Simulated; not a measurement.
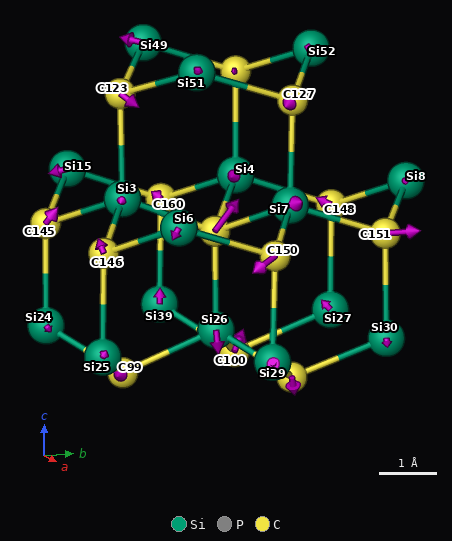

This is a relaxation of a defect cell of composition Si₉₅PC₉₆ (cell charge +1). The starting structure is drawn; purple arrows show the displacements, 10 times their true length.

Style: ball-and-stick. Shown: the atoms within 4.2 Å of the atom that moves most (axes of the cell of the calculation), slightly off an axis.

The calculation used an electronic-structure code, DFT, PBEsol, PAW, plane waves. Set-up: plane-wave cutoff 420 eV; k-point mesh 1 × 1 × 1; mesh shifted by (0.25, 0.25, 0.25); no spin polarisation; atoms relaxed in a fixed cell; force threshold 0.03 eV/Å; at most 80 steps.

What happened in the run?

Answer. The largest moves, 0.083 Å, are those of C atoms. By element the largest moves are C 0.083 Å, Si 0.065 Å, P 0.010 Å. The cell doesn't change. Some distances before and after: C–Si 1.981 → 1.883 Å, C–Si 1.801 → 1.896 Å, C–Si 1.928 → 1.882 Å, C–Si 1.849 → 1.894 Å. Among the angles between lasting bonds that change: C–Si–C 114.1° → 109.5°, Si–C–Si 106.4° → 110.4°, Si–C–Si 112.8° → 108.8°. After 4 geometry steps the energy has fallen by 3.001 eV per cell of the calculation. Largest force component: 2 eV/Å at the start, 0.027 eV/Å at the end. The run took 7.6 s on 1 × NVIDIA GB200 with 8 threads of Arm Neoverse-V2, peak memory 2.3 GiB.

Limits of the set-up: the cell is charged, on a uniform background, and energies carry no finite-size correction.
